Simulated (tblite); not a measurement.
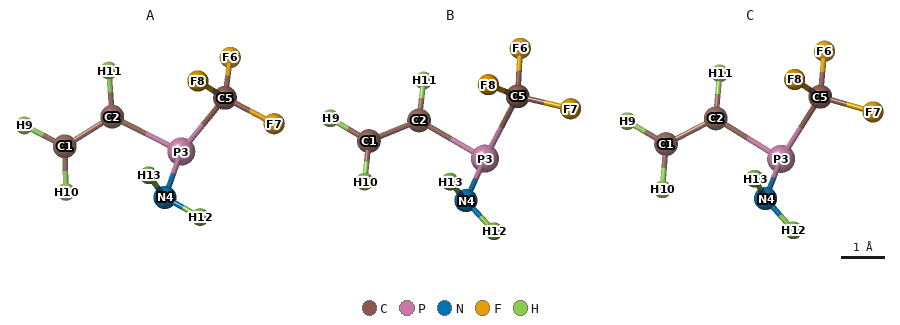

3 geometries from one relaxation of C3H5F3NP, in shuffled order. Style: ball-and-stick. Shown from a free direction.

The calculation used GFN2-xTB geometry optimisation, gas phase in tblite. 

Q: Order the frames from highest to lowest energy.

A: A, C, B. They are steps 0, 43, 93, at +0.727 eV, +0.046 eV relative to the last. The largest move after the best rigid fit is that of H11, 0.99 Å. By element the largest moves are H 0.99 Å, F 0.42 Å, C 0.34 Å, P 0.24 Å, N 0.18 Å. Among the contacts that change: P3–C5 1.797 → 1.918 Å, P3–N4 1.726 → 1.675 Å, N4–H13 1.040 → 1.015 Å, C1–C2 1.346 → 1.322 Å. Among the angles between lasting bonds that change: C2–P3–C5 103.0° → 92.2°, P3–C5–F6 106.0° → 114.0°, P3–N4–H13 110.2° → 117.1°. Groups turn about C2–P3 by about 35°. After 93 geometry steps the energy has fallen by 0.727 eV.

Run time: the GFN2-xTB geometry optimisation behind this (13 atoms in its input) took 0.54 s of wall time on one thread of Arm Neoverse V1, with a peak memory of 0.17 GiB. The host was shared with other jobs.
